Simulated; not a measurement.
# CH$_{2}$AlClF (doublet): what the fields show

The calculation's input:

```
crystal:
  periodic: [false, false, false]
  atoms:
    - {symbol: C, position_ang: [-1.433510, 0.294568, 1.034721]}
    - {symbol: Al, position_ang: [-0.490461, 1.255809, 2.482028]}
    - {symbol: Cl, position_ang: [0.198486, -0.358026, 0.500429]}
    - {symbol: F, position_ang: [0.049966, 2.798282, 2.125995]}
    - {symbol: H, position_ang: [-1.845349, 0.873267, 0.196691]}
    - {symbol: H, position_ang: [-2.070157, -0.568339, 1.265807]}
basis:
  gaussian: {orbitals: def2-TZVPD}
hamiltonian: {xc: {name: PBE0}}
magnetization: {spin_polarized: true, initial_magnetization: 1}
output: {forces: true, orbitals: {seedname: orbitals}}
```

Run with:

```sh
dft run input.yaml --threads 1 --pin off --max-ram 2610MiB --events-out events.jsonl --progress --plain --runs-dir runs
```

Geometry: PBE0-D3(BJ)/def2-SVP.

Computed with isolated molecule in a Gaussian basis; Kohn-Sham density functional theory, functional PBE0.

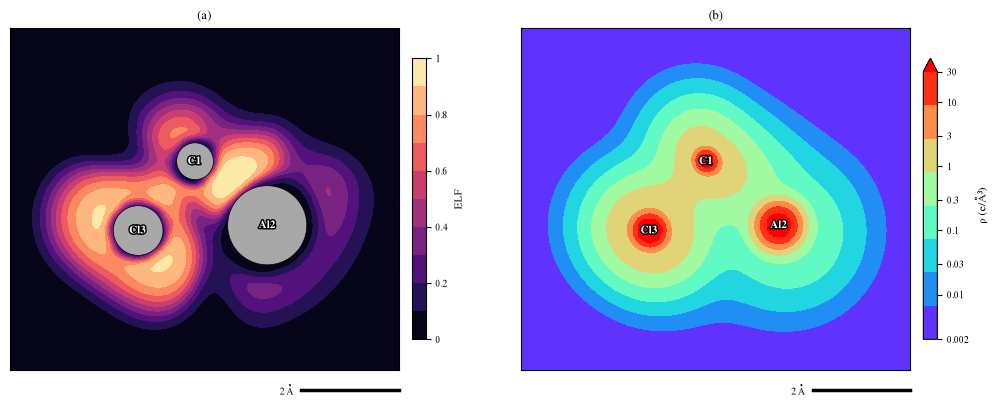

Figure 1. (a) ELF; (b) electron density on the plane of atoms C1, Al2 and Cl3. Grey discs cover the atomic cores in the ELF map.

Q: What do the fields say about this system?

A:
- The section cuts through C, Al and Cl sites.
- C–Cl (1.84 Å): ρ is about 1.2 e/Å³ halfway; the ELF peaks at about 0.85 between the atoms, as expected for a covalent bond.
- C–Al (1.98 Å): the density is about 0.69 e/Å³ at the midpoint; the ELF peaks at about 0.95 between the atoms, as expected for a polar covalent bond.
- Al–Cl (2.65 Å): ρ at the midpoint is about 0.28 e/Å³, with its minimum of 0.22 e/Å³ about 1.0 Å from Al; the ELF peaks at about 0.75 in the valence shell of Cl, 0.8 Å from its nucleus, and is about 0.30 at the midpoint.
- The ELF also peaks beside Cl3, away from the bonds: non-bonding electrons, paired or unpaired.

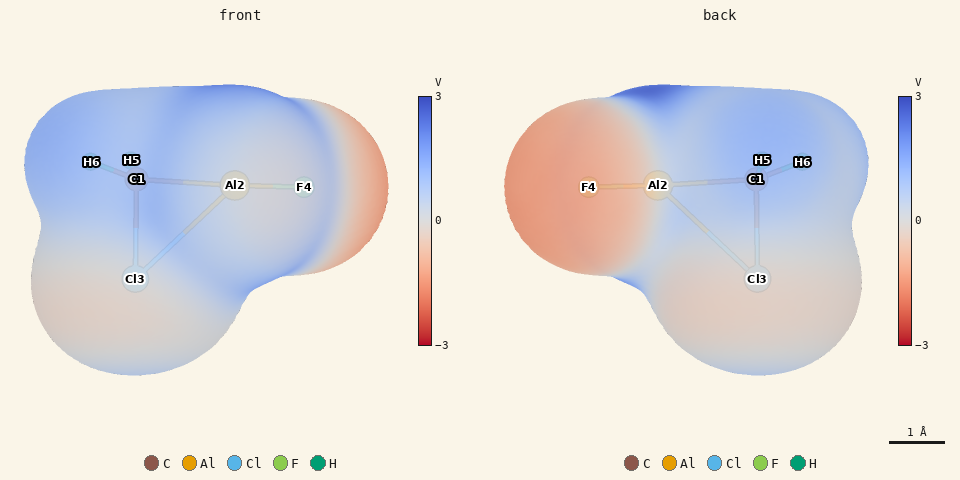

Figure 2. The electrostatic potential painted on the density surface at 0.002 e/bohr³, seen from the front and from behind; red is negative and blue positive.

Q: Describe the electrostatic potential map.

A: The most negative region (about −1.4 V) lies over F4, the most positive (about +2.4 V) over Al2.

Q: What dipole moment does the calculation give?

A: Its dipole moment is 2.45 D.

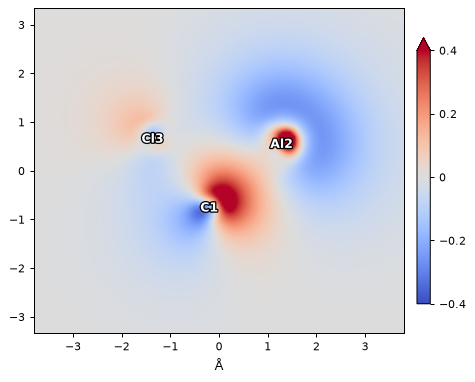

Figure 3. One frontier orbital on the plane of atoms Al2, C1 and Cl3 (values in Å⁻³ᐟ²; the overall sign is arbitrary).

Q: Which orbital is it: HOMO (α) or LUMO (α)?

A: The HOMO (α), at −6.18 eV. It lies mainly on Al2 (about 75 %) and C1 (about 15 %).

The run behind this (6 atoms in its input) needed 20 s on one thread of Intel Xeon Platinum 8259CL (Skylake/Cascade Lake). The host was shared with other jobs. The program was a development build.
